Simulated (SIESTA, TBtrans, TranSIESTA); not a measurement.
# Green-function transport: Ge chain with one H atom in line, part 2 of 4

How does Ge chain with one H atom in line carry current as the voltage rises? The current runs along the third cell vector; the first and last atoms are layers of the leads.

SIESTA 5.4.2, TranSIESTA 5.4.2 and TBtrans 5.4.2; PBEsol, numerical atomic orbitals (DZP), PseudoDojo norm-conserving files converted to PSML; Green functions with half-infinite leads (the session's first sound run).

So far. Step 2 (The electrode): SIESTA lists orbital radii in bohr. The longest on the lead's atoms, 6.96 bohr, is 3.68 Å, so two such orbitals overlap up to 7.36 Å; the nearest atoms of layers two apart are 11.75 Å apart. The projectors of the pseudopotentials let the Hamiltonian reach a little farther than the overlap. Step 3 (The junction at zero bias): The open region is not held to a fixed charge; it ends 0.0073 electron over neutrality, which is small.

**4. T(E) at 0 V**

This step: PBEsol, numerical atomic orbitals (DZP), PseudoDojo norm-conserving files converted to PSML; open system by non-equilibrium Green functions (TBtrans 5.4.2).

T(E) comes from the Green function of the saved Hamiltonian with both leads attached, energy by energy.

TBT.fdf reads:

```
TS.Voltage 0 eV
%block TBT.k
  1 0 0 0.0
  0 1 0 0.0
  0 0 1 0.0
%endblock TBT.k
%block TBT.Contour.line
  from -2.0125 eV to 2.0125 eV
  delta 0.025 eV
  method mid-rule
%endblock TBT.Contour.line
TBT.T.Bulk true
TBT.DOS.Gf true
TBT.T.Eig 3
TBT.Elecs.Eta 0.0001 eV
TBT.DOS.A true
TBT.Current.Orb true
%include DEV.fdf
```

Command:

```sh
$ OMP_NUM_THREADS=1 mpirun -n 2 tbtrans TBT.fdf > main.tbt0.out
```

Output:

```text
[set-up: chosen lines alone; mixer, timer, moment and ruler lines and repeats of a warning are left out throughout]
                           *  WELCOME TO TBtrans  *
reinit: Reading from file TBT.fdf
reinit: System Label: DEV
tbt: Number of transport k-points = 1
tbt: Electronic temperature (reference)             =  300.0000 K
tbt: No applied bias
tbt:           >> Electrodes <<
tbt: >> Left
tbt:   Chemical shift                               =    0.000000 eV
tbt:   Electronic temperature                       =  300.000000 K
tbt:   Electrode self-energy imaginary Eta          =  0.1000E-03 eV
tbt: >> Right
tbt:   Chemical shift                               =    0.000000 eV
tbt:   Electronic temperature                       =  300.000000 K
tbt:   Electrode self-energy imaginary Eta          =  0.1000E-03 eV
ts:              >> TBtrans contour <<
 Left principal cell is perfect!
 Right principal cell is perfect!
Region (5): [A]-device
  [ 5 -- 9 ]
  [ 1 -- 4 ]
  [ 5 -- 8 ]
  [ 10 -- 13 ]
  [ 6 -- 9 ]
Region (2): [TRI] device region
tbt: [memory] sum of electrode and sparse: 1.138 MB
tbt: Estimated file size of DEV.TBT.nc: 3.411 MB
[...]
Currents (ensure entire Fermi function window):
Left -> Right, V [V] / I [A]:  0.00000     V /  0.00000     A
Left -> Right, V [V] / P [W]:  0.00000     V /  0.00000     W
```

Elapsed: 4.4 s, on 2 MPI ranks of Arm Neoverse V1, shared host; peak memory 0.18 GiB.

This step gave:

| Item | Value |
| --- | --- |
| transmission at the Fermi level | 2.830 |
| open channels of the lead | 2.999 |
| conductance | 2.830 G₀ |
| thermopower | 0.2770 μV/K |

One spin. Transmission against energy, zero at the Fermi level:

```
energy (eV)  transmission
    -2.0000         1.000
    -1.7500         0.999
    -1.5000         0.997
    -1.2500         0.996
    -1.0000          2.46
    -0.7500          2.80
    -0.5000          2.85
    -0.4000          2.86
    -0.2500          2.85
     0.0000          2.83
     0.2500          2.80
     0.5000          2.77
     0.7500          2.73
     1.0000          2.70
     1.2500          2.67
     1.5000          2.64
     1.7500          2.62
     2.0000          2.59
```

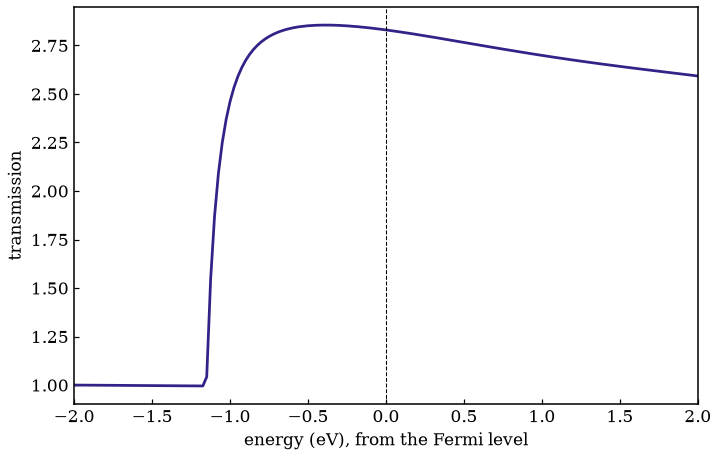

Transmission, plotted against energy.

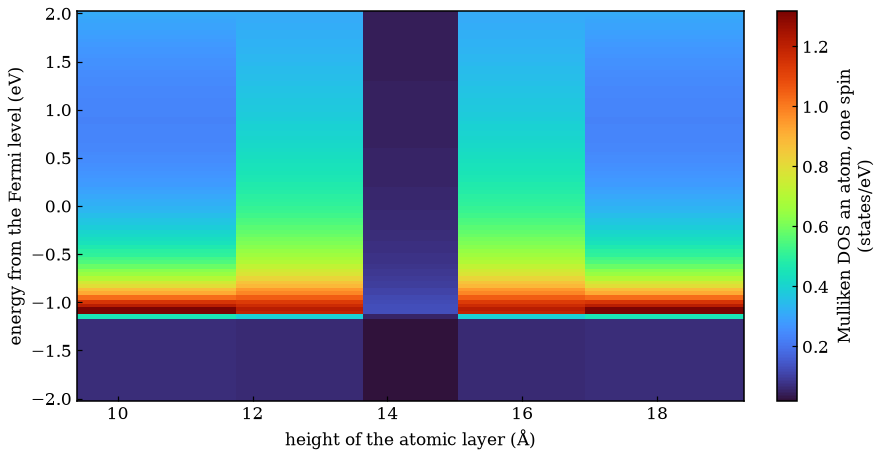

Mulliken DOS an atom, one spin over height of the atomic layer and energy from the Fermi level.

One spin. Table of open channels of the lead by energy, zero at the Fermi level:

```
energy (eV)  open channels of the lead
    -2.0000                      1.000
    -1.7500                      1.000
    -1.5000                      1.000
    -1.2500                      1.000
    -1.0000                       3.00
    -0.7500                       3.00
    -0.5000                       3.00
    -0.2500                       3.00
     0.0000                       3.00
     0.2500                       3.00
     0.5000                       3.00
     0.7500                       3.00
     1.0000                       3.00
     1.2500                       3.00
     1.5000                       3.00
     1.7500                       3.00
     2.0000                       3.00
```

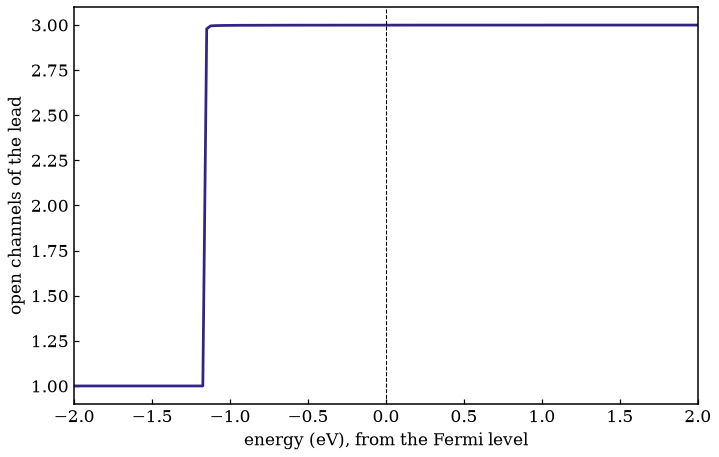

Open channels of the lead, plotted against energy.

One spin; device region. Density of states, device against energy, zero at the Fermi level; read off at these points:

```
energy (eV)  density of states, device (states/eV)
     -2.000                                  0.280
     -1.750                                  0.276
     -1.500                                  0.272
     -1.250                                  0.269
     -1.075                                   5.20
     -1.000                                   4.67
     -0.750                                   3.13
     -0.500                                   2.40
     -0.250                                   2.00
      0.000                                   1.73
      0.250                                   1.54
      0.500                                   1.41
      0.750                                   1.32
      1.000                                   1.27
      1.250                                   1.24
      1.500                                   1.24
      1.750                                   1.25
      2.000                                   1.28
```

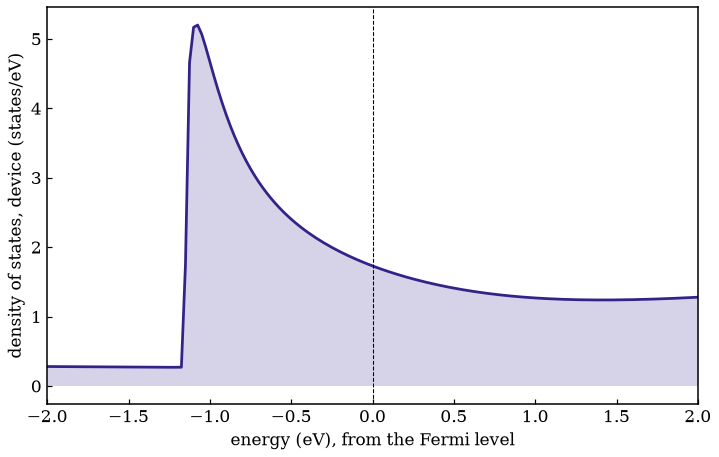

Density of states, device, plotted against energy.

Table of eigenchannel transmission by energy, zero at the Fermi level:

```
energy (eV)  channel 1  channel 2 = channel 3
    -2.0000      1.000                3.0e-11
    -1.7500      0.999                2.6e-11
    -1.5000      0.997                1.9e-11
    -1.2500      0.996                 2.7e-9
    -1.0000      0.995                  0.734
    -0.7500      0.994                  0.901
    -0.5000      0.993                  0.929
    -0.2500      0.993                  0.929
     0.0000      0.992                  0.919
     0.2500      0.992                  0.904
     0.5000      0.992                  0.887
     0.7500      0.992                  0.870
     1.0000      0.991                  0.854
     1.2500      0.991                  0.839
     1.5000      0.991                  0.825
     1.7500      0.991                  0.813
     2.0000      0.991                  0.801
```

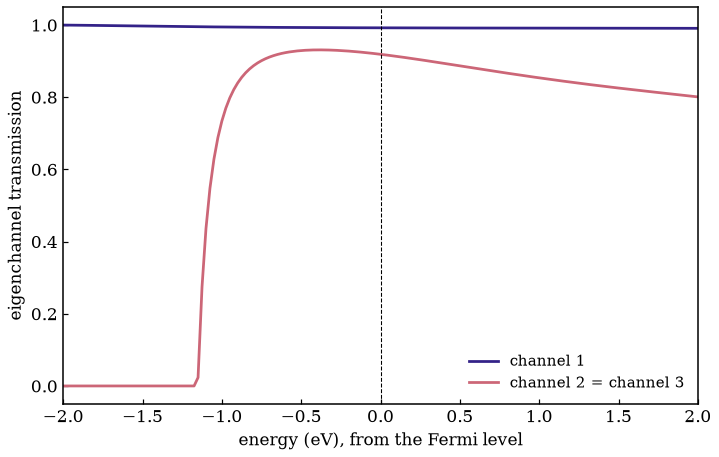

Eigenchannel transmission against energy.

The conductance is 2.83 G0. The largest eigenchannels at the Fermi level pass 0.99, 0.92 and 0.92. By hand: With G0 = 2e²/h = 77.48 µS, G = 2.83 × 77.48 µS = 219 µS, a resistance of 4.56 kΩ. The shot noise follows from the channels: F = ΣT(1 − T)/ΣT = 0.157 / 2.83 = 0.055.

**5. The open system under bias, bias -0.3 V**

This step: PBEsol, numerical atomic orbitals (DZP), PseudoDojo norm-conserving files converted to PSML; open system by non-equilibrium Green functions (TranSIESTA 5.4.2).

The lower lead's level is set to -0.15 eV and the upper one's to +0.15 eV. The run starts from the density of the voltage before, since a large jump in bias often fails to converge.

DEV.fdf reads:

```
SystemLabel DEV
NumberOfAtoms 13
NumberOfSpecies 2
%block ChemicalSpeciesLabel
  1 32 Ge
  2 1 H
%endblock ChemicalSpeciesLabel
LatticeConstant 1.0 Ang
%block LatticeVectors
  9.000000 0.000000 0.000000
  0.000000 9.000000 0.000000
  0.000000 0.000000 28.685800
%endblock LatticeVectors
AtomicCoordinatesFormat Ang
%block AtomicCoordinatesAndAtomicSpecies
  4.500000 4.500000 1.175000 1
  4.500000 4.500000 3.525000 1
  4.500000 4.500000 5.875000 1
  4.500000 4.500000 8.225000 1
  4.500000 4.500000 10.575000 1
  4.500000 4.500000 12.925000 1
  4.500000 4.500000 14.342900 2
  4.500000 4.500000 15.760800 1
  4.500000 4.500000 18.110800 1
  4.500000 4.500000 20.460800 1
  4.500000 4.500000 22.810800 1
  4.500000 4.500000 25.160800 1
  4.500000 4.500000 27.510800 1
%endblock AtomicCoordinatesAndAtomicSpecies
XC.Functional GGA
XC.Authors PBEsol
PAO.BasisSize DZP
PAO.EnergyShift 0.01 Ry
PAO.SplitNorm 0.15
Mesh.Cutoff 250 Ry
ElectronicTemperature 300 K
Spin non-polarized
MaxSCFIterations 120
SCF.MustConverge true
SCF.DM.Tolerance 0.002
SCF.H.Tolerance 0.03 eV
TS.SCF.DM.Tolerance 0.0001
TS.SCF.H.Tolerance 3.675e-04 Ry
SCF.Mixer.Method Pulay
SCF.Mixer.Weight 0.1
SCF.Mixer.History 4
WriteMullikenPop 1
%block kgrid.MonkhorstPack
  1 0 0 0.0
  0 1 0 0.0
  0 0 6 0.0
%endblock kgrid.MonkhorstPack
%block TS.Elecs
  Left
  Right
%endblock TS.Elecs
%block TS.Elec.Left
  HS ELEC.TSHS
  chemical-potential Left
  semi-inf-direction -A3
  electrode-position 1
  bulk true
  Eta 0.0001 eV
  Out-of-core true
  tbt.Out-of-core false
%endblock TS.Elec.Left
%block TS.Elec.Right
  HS ELEC.TSHS
  chemical-potential Right
  semi-inf-direction +A3
  electrode-position end -1
  bulk true
  Eta 0.0001 eV
  Out-of-core true
  tbt.Out-of-core false
%endblock TS.Elec.Right
%block TS.ChemPots
  Left
  Right
%endblock TS.ChemPots
%block TS.ChemPot.Left
  mu V/2
  contour.eq
    begin
      C-Left
      T-Left
    end
%endblock TS.ChemPot.Left
%block TS.Contour.C-Left
  part circle
  from -50.0 eV + V/2 to -10 kT + V/2
  points 25
  method g-legendre
%endblock TS.Contour.C-Left
%block TS.Contour.T-Left
  part tail
  from prev to inf
  points 10
  method g-fermi
%endblock TS.Contour.T-Left
%block TS.ChemPot.Right
  mu -V/2
  contour.eq
    begin
      C-Right
      T-Right
    end
%endblock TS.ChemPot.Right
%block TS.Contour.C-Right
  part circle
  from -50.0 eV - V/2 to -10 kT - V/2
  points 25
  method g-legendre
%endblock TS.Contour.C-Right
%block TS.Contour.T-Right
  part tail
  from prev to inf
  points 10
  method g-fermi
%endblock TS.Contour.T-Right
TS.Elecs.Neglect.Principal true
TS.Contours.Eq.Pole 2.5 eV
%block TS.Contours.nEq
  neq
%endblock TS.Contours.nEq
%block TS.Contour.nEq.neq
  part line
  from -|V|/2 - 5 kT to |V|/2 + 5 kT
  delta 0.02 eV
  method mid-rule
%endblock TS.Contour.nEq.neq
SaveElectrostaticPotential true
DM.UseSaveDM true
SolutionMethod transiesta
TS.Voltage -0.3 eV
TS.SCF.dQ.Converge false
TS.Contours.nEq.Eta 0.005 eV
```

Command:

```sh
$ OMP_NUM_THREADS=1 mpirun -n 2 siesta DEV.fdf > main.scf-0.3.out
```

Output:

```text
[set-up: chosen lines alone; mixer, timer, moment and ruler lines and repeats of a warning are left out throughout]
                           *  WELCOME TO SIESTA  *
reinit: Reading from file DEV.fdf
reinit: System Label: DEV
Semicore shell(s) with 10 electrons included in the valence for Ge
# WARNING: This information might be incomplete!
siesta: System type = chain
initatomlists: Number of atoms, orbitals, and projectors:     13   221   221
redata: Spin configuration                          = none
redata: Mesh Cutoff                                 =   250.0000 Ry
redata: Max. number of SCF Iter                     =      120
Total number of electrons:   169.000000
siesta: k-grid: Number of k-points = 4
ts: Voltage                                         =   -0.3000 Volts
ts: Electronic temperature                          =  300.000000 K
ts: Solution method                                 =    BTD
ts:           >> Electrodes <<
ts: >> Left
ts:   Semi-infinite direction for electrode         = negative wrt. E3
ts:   Chemical shift                                =   -0.150000 eV
ts:   Electronic temperature                        =  300.000000 K
ts:   Bulk H, S in electrode region                 =    T
ts: >> Right
ts:   Semi-infinite direction for electrode         = positive wrt. E3
ts:   Chemical shift                                =    0.150000 eV
ts:   Electronic temperature                        =  300.000000 K
ts:   Bulk H, S in electrode region                 =    T
ts:            >> Residual contour <<
ts:    Number of poles                              =   16
ts:    Number of poles                              =   16
ts:          >> Equilibrium contour <<
ts:         >> non-Equilibrium contour <<
 Left principal cell is perfect!
 Right principal cell is perfect!
Attempting to read DM, EDM from TSDE file... Succeeded...
                     *  WELCOME TO TRANSIESTA  *
InitMesh: MESH = 90 x 90 x 288 = 2332800
InitMesh: Mesh cutoff (required, used) =   250.000   276.377 Ry
[...]
transiesta: Charge distribution, target =    169.00000
Total charge                  [Q]  :    169.00722
Device                        [D]  :     56.05793
Left                          [E1] :    55.00900
Left                 / device [C1] :     0.96407
Right                         [E2] :    55.00899
Right                / device [C2] :     0.96407
Other                         [O]  :      1.00317
Excess charge                [dQ]  :  7.22280E-03
ts-q:         D        E1        C1        E2        C2         dQ
ts-q:    56.042    55.009     0.858    55.009     1.024 -0.559E-01
[...]
iscf     Eharris(eV)        E_KS(eV)     FreeEng(eV)     dDmax    Ef(eV) dHmax(eV)
ts-scf:    1   -33425.076728   -33426.127505   -33426.127505  0.123245 -4.587940  2.309950
ts-q:    56.170    55.009     1.096    55.009     0.874  0.161E+00
ts-scf:    2   -33427.255320   -33427.468909   -33427.468909  0.230908 -4.587940  3.636918
ts-q:    56.042    55.009     0.970    55.009     0.957 -0.106E-01
ts-scf:    3   -33425.542048   -33426.821730   -33426.821730  0.123666 -4.587940  0.357984
ts-q:    56.074    55.009     0.971    55.009     0.961  0.278E-01
ts-scf:    4   -33427.313997   -33427.069203   -33427.069203  0.004132 -4.587940  0.239862
ts-q:    56.053    55.009     0.966    55.009     0.950 -0.960E-02
ts-scf:    5   -33426.391577   -33426.733542   -33426.733542  0.013851 -4.587940  0.149312
ts-q:    56.062    55.009     0.974    55.009     0.953  0.922E-02
ts-scf:    6   -33427.107513   -33426.920130   -33426.920130  0.007330 -4.587940  0.052553
ts-q:    56.061    55.009     0.975    55.009     0.950  0.603E-02
ts-scf:    7   -33426.844634   -33426.882503   -33426.882503  0.003536 -4.587940  0.014417
ts-q:    56.061    55.009     0.974    55.009     0.951  0.678E-02
ts-scf:    8   -33426.898926   -33426.890782   -33426.890782  0.001042 -4.587940  0.018937
ts-q:    56.060    55.009     0.975    55.009     0.950  0.589E-02
ts-scf:    9   -33426.878275   -33426.884507   -33426.884507  0.000939 -4.587940  0.005374
ts-q:    56.060    55.009     0.975    55.009     0.950  0.597E-02
ts-scf:   10   -33426.884034   -33426.884272   -33426.884272  0.000166 -4.587940  0.005766
ts-q:    56.060    55.009     0.975    55.009     0.949  0.578E-02
ts-scf:   11   -33426.881645   -33426.882971   -33426.882971  0.000252 -4.587940  0.004237
ts-q:    56.061    55.009     0.975    55.009     0.949  0.616E-02
ts-scf:   12   -33426.888476   -33426.885713   -33426.885713  0.000144 -4.587940  0.004519
ts-q:    56.061    55.009     0.975    55.009     0.949  0.591E-02
ts-scf:   13   -33426.879810   -33426.882790   -33426.882790  0.000437 -4.587940  0.002993
ts-q:    56.061    55.009     0.975    55.009     0.949  0.597E-02
ts-scf:   14   -33426.884313   -33426.883539   -33426.883539  0.000196 -4.587940  0.001621
ts-q:    56.061    55.009     0.975    55.009     0.949  0.599E-02
ts-scf:   15   -33426.882679   -33426.883114   -33426.883114  0.000095 -4.587940  0.000498
SCF Convergence by DM+H criterion
max |DM_out - DM_in|         :     0.0000950471
max |H_out - H_in|      (eV) :     0.0004975248
     Q(TS) - Q(dev)          :     0.0059887220
SCF cycle converged after 15 iterations
[...]
siesta: E_KS(eV) =           -29102.9158
[...]
Max    4.814102    constrained
[...]
Max    4.814102    constrained
[...]
transiesta: Charge distribution, target =    169.00000
Total charge                  [Q]  :    169.00599
Device                        [D]  :     56.06059
Left                          [E1] :    55.00900
Left                 / device [C1] :     0.97487
Right                         [E2] :    55.00899
Right                / device [C2] :     0.94937
Other                         [O]  :      1.00317
Excess charge                [dQ]  :  5.98872E-03
[...]
siesta: Final energy (eV):
siesta:  Band Struct. =   -3864.321759
siesta:       Kinetic =   21985.507957
siesta:       Hartree =   21966.563705
siesta:         Edftu =       0.000000
siesta:       Eso     =       0.000000
siesta:    Ext. field =       0.000000
siesta:         Exch. =   -6650.714058
siesta:         Corr. =    -398.802696
siesta:     Bulk bias =       0.000000
siesta:   Exch.-corr. =   -7049.516754
siesta:  Ion-electron =  -65057.514471
siesta:       Ion-ion =    -947.956241
siesta:       Ekinion =       0.000000
siesta: D3 dispersion =       0.000000
siesta:         Total =  -29102.915804
ts:         E-dN  =      -0.057415
ts:     Band Stru =   -1311.935860
ts:       Kinetic =    7341.300670
ts:      Ion-elec =  -54737.274493
ts:         Total =  -33426.883114
siesta:         Fermi =      -4.587940
siesta: Atomic forces (eV/Ang):
siesta:      1   -0.000000   -0.000000    0.051045
siesta:      2    0.000000   -0.000000    0.115915
siesta:      3   -0.000000   -0.000000   -0.036764
siesta:      4   -0.000000   -0.000000   -0.481298
siesta:      5    0.000000   -0.000000    0.476824
siesta:      6   -0.000000   -0.000000   -4.738090
siesta:      7    0.000000    0.000000    0.006283
siesta:      8    0.000000    0.000000    4.814102
siesta:      9   -0.000000   -0.000000   -0.228064
siesta:     10    0.000000    0.000000   -0.128460
siesta:     11    0.000000    0.000000    0.067229
siesta:     12   -0.000000    0.000000   -0.131310
siesta:     13    0.000000    0.000000    0.250006
siesta: ----------------------------------------
siesta:    Tot   -0.000000    0.000000    0.037416
[...]
WARNING: BASIS_ENTHALPY and BASIS_HARRIS_ENTHALPY files are deprecated. They will be removed in future releases.
[...]
Mulliken Atomic Populations:
Atom #   charge [q] valence [e]  Species
     1    -0.001202   14.001202  Ge
     2     0.002258   13.997742  Ge
     3    -0.006463   14.006463  Ge
     4     0.007393   13.992607  Ge
     5     0.010738   13.989262  Ge
     6     0.168620   13.831380  Ge
     7    -0.360051    1.360051  H
     8     0.148046   13.851954  Ge
     9     0.009934   13.990066  Ge
    10     0.020115   13.979885  Ge
    11    -0.006435   14.006435  Ge
    12     0.002259   13.997741  Ge
    13    -0.001202   14.001202  Ge
--------------------
 Total    -0.005989
[...]
dhscf: Vacuum level (max, mean) =    0.164256   -0.019184 eV
[...]
Job completed
Job completed
```

Run time: 28 s. Hardware: 2 MPI ranks; peak memory 0.69 GiB.

Numbers from this step:

| Property | Result |
| --- | --- |
| excess charge of the open region | 0.00599 e |

The potential energy less that at 0 V, bias -0.3 V oscillates, so the rows of the table below give means over windows of 5.08 Å about each position, cut where the curve ends. Its maxima inside the range that stand out by 2 % of the span (Å: eV): 5.7: -0.125, 10.8: -0.00889, 15.9: 0.0362, 20.1: 0.167. Its minima: 8.6: -0.170, 12.8: -0.0447, 17.9: -0.00269, 22.8: 0.123.

Electrostatic, mean over the points within 1.5 Å of the atoms' projections. Potential energy less that at 0 V, bias -0.3 V against z; means over each step:

```
z (Å)  potential energy less that at 0 V, bias -0.3 V (eV)
 2.54                                               -0.137
 7.62                                               -0.130
12.70                                              -0.0215
17.78                                               0.0516
22.86                                                0.131
27.94                                                0.141
```

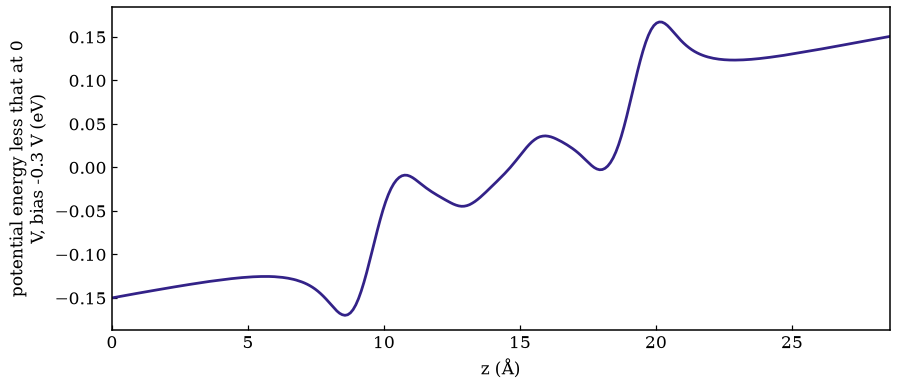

Potential energy less that at 0 V, bias -0.3 V, plotted against z.

The open region is not held to a fixed charge; it ends 0.0060 electron over neutrality, which is small. Over a third of the bias falls in the electrode layers or within 2 Å of them; a longer scattering region was not tried.

(Continued in part 3 of 4.)

[Logs are printed without paths, hosts, clocks, repeated set-up lines and the standing remarks that a program may print on its own settings, such as how far it seeks lower states.]

[Hosts, paths, dates, database ids (printed as entryN), source tags and the programs' standing remarks are cut or masked in the printed files.]

[The hand estimate by Mott's formula is printed only where it lies within 25 % of the full integral.]
